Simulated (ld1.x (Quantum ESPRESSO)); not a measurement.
# Pseudopotential generation for Pa

System: protactinium (Pa, Z = 91), core [Xe] 4f14, reference valence 5d10 5f2 6s2 6p6 6d1 7s1.5 7p0 (an ion of charge +0.5), valence charge 23.
Method: TM potential, LDA (PZ), scalar-relativistic, made with ld1.x (Quantum ESPRESSO) 7.5.

## Input file
```
 &input
   title='Pa', zed=91., rel=1, dft='PZ', iswitch=3,
   config='[Rn] 5f2 6d1 7s1.5 7p0',
   nld=4, rlderiv=2.00, eminld=-9.0, emaxld=5.0, deld=0.04
 /
 &inputp
   pseudotype=2, tm=.true., lloc=-1, rcloc=1.10,
   nlcc=.true., new_core_ps=.true., rcore=0.60,
   file_pseudopw='Pa.UPF', file_wfcaegen='ae.wfc', file_wfcncgen='nc.wfc', file_beta='beta', file_chi='chi'
 /
4
6S  1  0   2.00   0.00  0.60  0.60  0.0
6P  2  1   6.00   0.00  1.85  1.85  0.0
5D  3  2  10.00   0.00  1.45  1.45  0.0
5F  4  3   2.00   0.00  1.65  1.65  0.0
 &test
   configts(1)='5d10 5f2 6s2 6p6 6d1 7s1.5 7p0'
 /
```

Launched with:
```bash
ld1.x < Pa.in > Pa.out
```

## The program's output
```
     Program LD1 v.7.5
     --------------------------- All-electron run ----------------------------

     Pa
     scalar relativistic calculation

     atomic number is 91.00
     dft =PZ   lsd =0 sic =0 latt =0  beta=0.20 tr2=1.0E-14
     Exchange-correlation= PZ
                           (   1   1   0   0   0   0   0)
     mesh =1291 r(mesh) = 100.90107 a.u. xmin = -7.00 dx = 0.01250
     1 Ry =  13.60569312 eV, c = 137.03599908

     n l     nl                  e(Ry)          e(Ha)          e(eV)
     1 0     1S 1( 2.00)     -8303.3826     -4151.6913   -112973.2760
     2 0     2S 1( 2.00)     -1546.2726      -773.1363    -21038.1100
     2 1     2P 1( 6.00)     -1289.1341      -644.5670    -17539.5628
     3 0     3S 1( 2.00)      -389.0161      -194.5080     -5292.8331
     3 1     3P 1( 6.00)      -317.4798      -158.7399     -4319.5330
     4 0     4S 1( 2.00)       -98.4691       -49.2346     -1339.7410
     4 1     4P 1( 6.00)       -75.0992       -37.5496     -1021.7763
     3 2     3D 1(10.00)      -254.4760      -127.2380     -3462.3219
     5 0     5S 1( 2.00)       -21.8742       -10.9371      -297.6138
     5 1     5P 1( 6.00)       -14.6812        -7.3406      -199.7484
     4 2     4D 1(10.00)       -51.2763       -25.6381      -697.6493
     6 0     6S 1( 2.00)        -3.5859        -1.7929       -48.7882
     5 2     5D 1(10.00)        -7.0569        -3.5284       -96.0140
     4 3     4F 1(14.00)       -25.8756       -12.9378      -352.0553
     6 1     6P 1( 6.00)        -1.8674        -0.9337       -25.4071
     5 3     5F 1( 2.00)        -0.3938        -0.1969        -5.3577
     6 2     6D 1( 1.00)        -0.3794        -0.1897        -5.1623
     7 0     7S 1( 1.50)        -0.4987        -0.2493        -6.7846
     7 1     7P 1( 0.00)        -0.2394        -0.1197        -3.2569

     final scf error:  7.1E-15 reached in  32 iterations

     Etot =  -54384.332976 Ry,  -27192.166488 Ha, -739936.545169 eV

     Ekin =   63734.228093 Ry,   31867.114046 Ha,  867148.348862 eV
     Encl = -137492.350844 Ry,  -68746.175422 Ha,-1870678.732336 eV
     Eh   =   20271.942106 Ry,   10135.971053 Ha,  275813.823299 eV
     Exc  =    -898.152331 Ry,    -449.076166 Ha,  -12219.984995 eV

     normalization and overlap integrals

     s(1S/1S) =  1.000000  <r> =   0.0139  <r2> =    0.0003  r(max) =   0.0082
     s(2S/2S) =  1.000000  <r> =   0.0582  <r2> =    0.0040  r(max) =   0.0492
     s(2P/2P) =  1.000000  <r> =   0.0541  <r2> =    0.0036  r(max) =   0.0419
     s(3S/3S) =  1.000000  <r> =   0.1503  <r2> =    0.0259  r(max) =   0.1390
     s(3P/3P) =  1.000000  <r> =   0.1543  <r2> =    0.0276  r(max) =   0.1407
     s(4S/4S) =  1.000000  <r> =   0.3260  <r2> =    0.1199  r(max) =   0.3093
     s(4P/4P) =  1.000000  <r> =   0.3509  <r2> =    0.1398  r(max) =   0.3293
     s(3D/3D) =  1.000000  <r> =   0.1403  <r2> =    0.0230  r(max) =   0.1152
     s(5S/5S) =  1.000000  <r> =   0.6814  <r2> =    0.5189  r(max) =   0.6467
     s(5P/5P) =  1.000000  <r> =   0.7679  <r2> =    0.6618  r(max) =   0.7147
     s(4D/4D) =  1.000000  <r> =   0.3644  <r2> =    0.1528  r(max) =   0.3334
     s(6S/6S) =  1.000000  <r> =   1.5067  <r2> =    2.5360  r(max) =   1.3863
     s(5D/5D) =  1.000000  <r> =   0.9070  <r2> =    0.9346  r(max) =   0.8201
     s(4F/4F) =  1.000000  <r> =   0.3623  <r2> =    0.1539  r(max) =   0.2906
     s(6P/6P) =  1.000000  <r> =   1.8622  <r2> =    3.9049  r(max) =   1.6514
     s(5F/5F) =  1.000000  <r> =   1.5953  <r2> =    3.2447  r(max) =   1.1070
     s(6D/6D) =  1.000000  <r> =   3.1468  <r2> =   11.6199  r(max) =   2.4636
     s(7S/7S) =  1.000000  <r> =   3.9381  <r2> =   17.3986  r(max) =   3.4526
     s(7P/7P) =  1.000000  <r> =   5.3969  <r2> =   32.7821  r(max) =   4.7192

     ------------------------ End of All-electron run ------------------------

     --------------------- Generating NC pseudopotential ---------------------

      Generating local potential from pseudized AE potential:
      Matching radius rcloc =   1.1000

      Local pseudo, rcloc= 1.093 Estimated cut-off energy=    20.69 Ry

      Computing core charge for nlcc:

       r > 0.61 : true rho core
      Core charge pseudized with two Bessel functions
      Integrated core pseudo-charge :  33.31

      Wfc   6S  rcut= 0.600  Using Troullier-Martins method

      Wfc   6P  rcut= 1.848  Using Troullier-Martins method

      Wfc   5D  rcut= 1.439  Using Troullier-Martins method

      Wfc   5F  rcut= 1.631  Using Troullier-Martins method

       Warning: n=1, l=0 expected 0 nodes, found 1
       Setting wfc to zero for this iteration
       (This warning will only be printed once per wavefunction)

     ------------------- End of pseudopotential generation -------------------

     --------------------------- All-electron run ----------------------------

     Pa
     scalar relativistic calculation

     atomic number is 91.00
     dft =PZ   lsd =0 sic =0 latt =0  beta=0.20 tr2=1.0E-14
     Exchange-correlation= PZ
                           (   1   1   0   0   0   0   0)
     mesh =1291 r(mesh) = 100.90107 a.u. xmin = -7.00 dx = 0.01250
     1 Ry =  13.60569312 eV, c = 137.03599908

     n l     nl                  e(Ry)          e(Ha)          e(eV)
     1 0     1S 1( 2.00)     -8303.3826     -4151.6913   -112973.2760
     2 0     2S 1( 2.00)     -1546.2726      -773.1363    -21038.1100
     2 1     2P 1( 6.00)     -1289.1341      -644.5670    -17539.5628
     3 0     3S 1( 2.00)      -389.0161      -194.5080     -5292.8331
     3 1     3P 1( 6.00)      -317.4798      -158.7399     -4319.5330
     4 0     4S 1( 2.00)       -98.4691       -49.2346     -1339.7410
     4 1     4P 1( 6.00)       -75.0992       -37.5496     -1021.7763
     3 2     3D 1(10.00)      -254.4760      -127.2380     -3462.3219
     5 0     5S 1( 2.00)       -21.8742       -10.9371      -297.6138
     5 1     5P 1( 6.00)       -14.6812        -7.3406      -199.7484
     4 2     4D 1(10.00)       -51.2763       -25.6381      -697.6493
     6 0     6S 1( 2.00)        -3.5859        -1.7929       -48.7882
     5 2     5D 1(10.00)        -7.0569        -3.5284       -96.0140
     4 3     4F 1(14.00)       -25.8756       -12.9378      -352.0553
     6 1     6P 1( 6.00)        -1.8674        -0.9337       -25.4071
     5 3     5F 1( 2.00)        -0.3938        -0.1969        -5.3577
     6 2     6D 1( 1.00)        -0.3794        -0.1897        -5.1623
     7 0     7S 1( 1.50)        -0.4987        -0.2493        -6.7846
     7 1     7P 1( 0.00)        -0.2394        -0.1197        -3.2569

     final scf error:  7.1E-15 reached in  32 iterations

     Etot =  -54384.332976 Ry,  -27192.166488 Ha, -739936.545169 eV

     Ekin =   63734.228093 Ry,   31867.114046 Ha,  867148.348862 eV
     Encl = -137492.350844 Ry,  -68746.175422 Ha,-1870678.732336 eV
     Eh   =   20271.942106 Ry,   10135.971053 Ha,  275813.823299 eV
     Exc  =    -898.152331 Ry,    -449.076166 Ha,  -12219.984995 eV

     normalization and overlap integrals

     s(1S/1S) =  1.000000  <r> =   0.0139  <r2> =    0.0003  r(max) =   0.0082
     s(2S/2S) =  1.000000  <r> =   0.0582  <r2> =    0.0040  r(max) =   0.0492
     s(2P/2P) =  1.000000  <r> =   0.0541  <r2> =    0.0036  r(max) =   0.0419
     s(3S/3S) =  1.000000  <r> =   0.1503  <r2> =    0.0259  r(max) =   0.1390
     s(3P/3P) =  1.000000  <r> =   0.1543  <r2> =    0.0276  r(max) =   0.1407
     s(4S/4S) =  1.000000  <r> =   0.3260  <r2> =    0.1199  r(max) =   0.3093
     s(4P/4P) =  1.000000  <r> =   0.3509  <r2> =    0.1398  r(max) =   0.3293
     s(3D/3D) =  1.000000  <r> =   0.1403  <r2> =    0.0230  r(max) =   0.1152
     s(5S/5S) =  1.000000  <r> =   0.6814  <r2> =    0.5189  r(max) =   0.6467
     s(5P/5P) =  1.000000  <r> =   0.7679  <r2> =    0.6618  r(max) =   0.7147
     s(4D/4D) =  1.000000  <r> =   0.3644  <r2> =    0.1528  r(max) =   0.3334
     s(6S/6S) =  1.000000  <r> =   1.5067  <r2> =    2.5360  r(max) =   1.3863
     s(5D/5D) =  1.000000  <r> =   0.9070  <r2> =    0.9346  r(max) =   0.8201
     s(4F/4F) =  1.000000  <r> =   0.3623  <r2> =    0.1539  r(max) =   0.2906
     s(6P/6P) =  1.000000  <r> =   1.8622  <r2> =    3.9049  r(max) =   1.6514
     s(5F/5F) =  1.000000  <r> =   1.5953  <r2> =    3.2447  r(max) =   1.1070
     s(6D/6D) =  1.000000  <r> =   3.1468  <r2> =   11.6199  r(max) =   2.4636
     s(7S/7S) =  1.000000  <r> =   3.9381  <r2> =   17.3986  r(max) =   3.4526
     s(7P/7P) =  1.000000  <r> =   5.3969  <r2> =   32.7821  r(max) =   4.7192

     ------------------------ End of All-electron run ------------------------

     Computing logarithmic derivative in   2.00453

       Warning: n=2, l=0 expected 1 nodes, found 2
       Setting wfc to zero for this iteration
       (This warning will only be printed once per wavefunction)

       Warning: n=3, l=2 expected 0 nodes, found 1
       Setting wfc to zero for this iteration
       (This warning will only be printed once per wavefunction)

       Warning: n=2, l=1 expected 0 nodes, found 1
       Setting wfc to zero for this iteration
       (This warning will only be printed once per wavefunction)

       Warning: n=4, l=3 expected 0 nodes, found 1
       Setting wfc to zero for this iteration
       (This warning will only be printed once per wavefunction)

       Warning: n=4, l=2 expected 1 nodes, found 0
       Setting wfc to zero for this iteration
       (This warning will only be printed once per wavefunction)

 %%%%%%%%%%%%%%%%%%%%%%%%%%%%%%%%%%%%%%%%%%%%%%%%%%%%%%%%%%%%%%%%%%%%%%%%%%%%%%
     Error in routine run_pseudo (1):
     Errors in PS-KS equation
 %%%%%%%%%%%%%%%%%%%%%%%%%%%%%%%%%%%%%%%%%%%%%%%%%%%%%%%%%%%%%%%%%%%%%%%%%%%%%%

     stopping ...
```

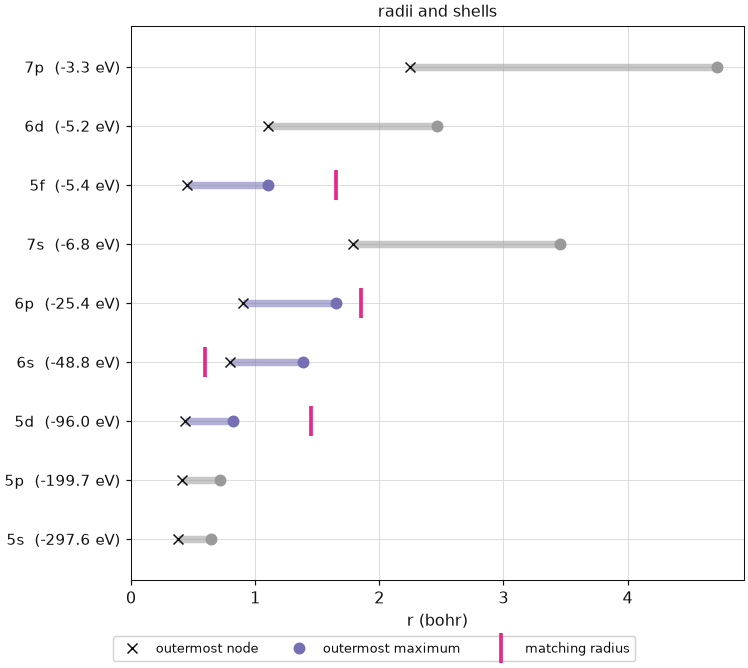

Fig. 1: Outer shells of the all-electron reference atom: each bar runs from the outermost node (or the nucleus) to the outermost maximum of u(r); the tick is the radius chosen for the pseudo-wave. Shells without a tick have no pseudo-wave of their own. Levels, nodes and maxima are from ld1.x, scalar-relativistic.

- Radii against the shells: 5d: 1.45 bohr, outside the maximum; 6s: 0.60 bohr, inside the outermost node; 6p: 1.85 bohr, outside the maximum; 5f: 1.65 bohr, outside the maximum.

## Outcome

| quantity | value |
| --- | --- |
| outcome | ended with an error |
| hardware | 1 CPU thread, shared host |
| wall time | 2 s |

## Diagnosis

The generator stopped with the message “run_pseudo: Errors in PS-KS equation”. In words: the pseudo-atom solver did not find the valence states with the expected number of nodes, which is the usual sign of a ghost state. The 6s radius (0.600 bohr) lies inside the outermost all-electron node (0.796 bohr).
